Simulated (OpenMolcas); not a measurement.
# HF/ANO-RCC-VDZ (sfX2C) run of TiOF2 (SMILES [O]=[Ti]([F])[F])

Aim: the energy change on altering one bond length of TiOF2 at HF/ANO-RCC-VDZ (sfX2C), from 2 runs. 

The results are computed with OpenMolcas 26.06.

## (1) The molecule

TiOF2: 4 atoms, total charge 0, spin state singlet. As SMILES, `[O]=[Ti]([F])[F]`. Geometry: a GFN2-xTB relaxation, a rough one for these elements and not checked as a minimum.

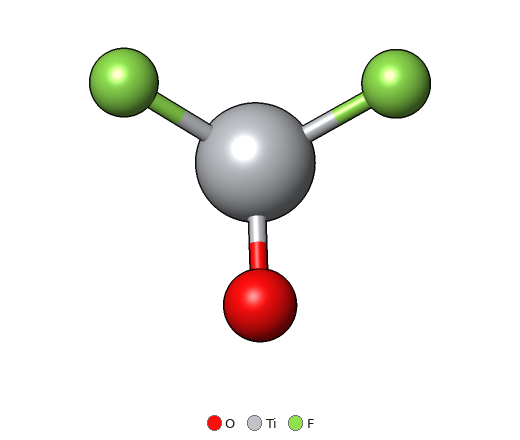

Viewed from a chosen angle; oxygen red, titanium light grey, fluorine green.

## (2) Energy and gradient at HF/ANO-RCC-VDZ (sfX2C)

job.input reads:

```
>>> EXPORT MOLCAS_PRINT=2

&gateway
 coord
 4
 angstrom
 O        0.126060       0.507440       1.465250
 Ti      -0.303530      -0.166110       0.083020
 F        0.833410      -1.354510      -0.428040
 F       -0.655940       1.013190      -1.120230
 basis=ANO-RCC-VDZ
 group=NoSym
 rx2c

&seward
 expert

&scf
 prorbitals=1 1

&alaska
```

On the command line:

```
$ export MOLCAS_MEM=1860
$ pymolcas job.input > job.log
```

What it wrote:

```text
--- Start Module: gateway ---
[...]
--- Stop Module: gateway /rc=_RC_ALL_IS_WELL_ ---
[...]
 ###    WARNING:  EXPERT option is ON!                                       ###
 ###############################################################################
               SEWARD will generate:
[...]
      Basis functions           54
[...]
--- Start Module: scf ---
[...]
       Convergence after  15 Iterations
[...]
::    Total SCF energy                              -1126.8808928942
[...]
      Total spin, S                                     0.0000000000
[...]
      Total electronic charge=   48.000000
      Total            charge=   -0.000000
[...]
      Dipole Moment (debye):
      Origin of the operator (angstrom)=   -0.0899   -0.0621   -0.0196
                   X= -4.3066E+00               Y= -2.7813E+00               Z= -2.8215E-01           Total=  5.1344E+00
      Quadrupole Moment (debye*angstrom):
[...]
--- Stop Module: scf /rc=_RC_ALL_IS_WELL_ ---
[...]
--- Start Module: alaska ---
[...]
 *              Molecular gradients               *
 **************************************************
  Irreducible representation: a
 ------------------------------------------------------------------------------------------
                              X                       Y                       Z
 ------------------------------------------------------------------------------------------
  O1                4.61437783909435E-03    1.28317335608763E-03   -5.27717185356735E-03
  TI2               1.32986213923392E-02   -7.36121623658725E-03   -5.67358182168829E-02
  F3               -3.60351496472919E-02    4.62582860464789E-02    1.82024237385567E-02
  F4                1.81221504158628E-02   -4.01802431659632E-02    4.38105663318158E-02
 ------------------------------------------------------------------------------------------
--- Stop Module: alaska /rc=_RC_ALL_IS_WELL_ ---
[...]
```

Wall time 21 s (1 thread of Arm Neoverse V1, shared host); peak memory 0.41 GiB.

## (3) The distorted shape

job.input reads:

```
* F2OTi Hartree-Fock
>>> EXPORT MOLCAS_PRINT=2

&gateway
 coord
 4
 angstrom
 O        0.478464      -0.671840       2.668480
 Ti       0.048874      -1.345390       1.286250
 F        1.185814      -2.533790       0.775190
 F       -0.655940       1.013190      -1.120230
 basis=ANO-RCC-VDZ
 group=NoSym
 rx2c

&seward
 expert

&scf
 prorbitals=1 1

&alaska
```

On the command line:

```
$ export MOLCAS_MEM=1860
$ pymolcas job.input > job.log
```

What it wrote:

```text
--- Start Module: gateway ---
[...]
--- Stop Module: gateway /rc=_RC_ALL_IS_WELL_ ---
[...]
 ###    WARNING:  EXPERT option is ON!                                       ###
 ###############################################################################
               SEWARD will generate:
[...]
      Basis functions           54
[...]
--- Start Module: scf ---
[...]
       Convergence after  19 Iterations
[...]
::    Total SCF energy                              -1126.6948124982
[...]
      Total spin, S                                     0.0000000000
[...]
      Total electronic charge=   48.000000
      Total            charge=   -0.000000
[...]
      Dipole Moment (debye):
      Origin of the operator (angstrom)=    0.1968   -1.0216    0.9594
                   X= -1.8831E+00               Y= -8.7120E+00               Z=  6.8976E+00           Total=  1.1270E+01
      Quadrupole Moment (debye*angstrom):
[...]
--- Stop Module: scf /rc=_RC_ALL_IS_WELL_ ---
[...]
--- Start Module: alaska ---
[...]
 *              Molecular gradients               *
 **************************************************
  Irreducible representation: a
 ------------------------------------------------------------------------------------------
                              X                       Y                       Z
 ------------------------------------------------------------------------------------------
  O1                1.31654239677301E-02    2.18193117557650E-02    3.21883804123360E-02
  TI2               1.49194284050331E-02   -8.18213050264370E-02   -9.70790514456077E-03
  F3               -2.17067703807174E-02    2.85265425547081E-02    8.12676212564778E-03
  F4               -6.37808199202627E-03    3.14754507159778E-02   -3.06072373934851E-02
 ------------------------------------------------------------------------------------------
--- Stop Module: alaska /rc=_RC_ALL_IS_WELL_ ---
[...]
```

Run time: 17 s. Hardware: 1 thread of Arm Neoverse V1, shared host; peak memory 0.41 GiB.

## (4) Outcome

At HF/ANO-RCC-VDZ (sfX2C):

| quantity | value |
| --- | --- |
| first shape: total energy | -1126.88089 Eh |
| first shape: dipole moment | 5.13 D |
| first shape: HOMO energy | -14.28 eV |
| first shape: LUMO energy | -1.17 eV |
| first shape: HOMO–LUMO gap | 13.11 eV |
| first shape: largest force on an atom | 3.196 eV/Å |
| distorted shape: total energy | -1126.69481 Eh |
| distorted shape: dipole moment | 11.27 D |
| distorted shape: HOMO energy | -10.66 eV |
| distorted shape: LUMO energy | -3.33 eV |
| distorted shape: HOMO–LUMO gap | 7.33 eV |
| distorted shape: largest force on an atom | 4.306 eV/Å |
| energy change with the Ti2–F4 bond stretched from 1.721 to 3.443 Å | 5.064 eV |

What this shows: One bond (distorted shape) is far stretched, which a spin-restricted single reference describes badly; a broken-symmetry solution may lie lower. With the Ti2–F4 bond stretched from 1.721 to 3.443 Å the energy rises by 5.06 eV (489 kJ/mol). The first shape isn't relaxed at this level, so the change isn't measured from a minimum. A restricted reference can't describe the breaking bond well at this length. The largest force (first shape) is 3.20 eV/Å: the shape isn't a stationary point for this species at this level.
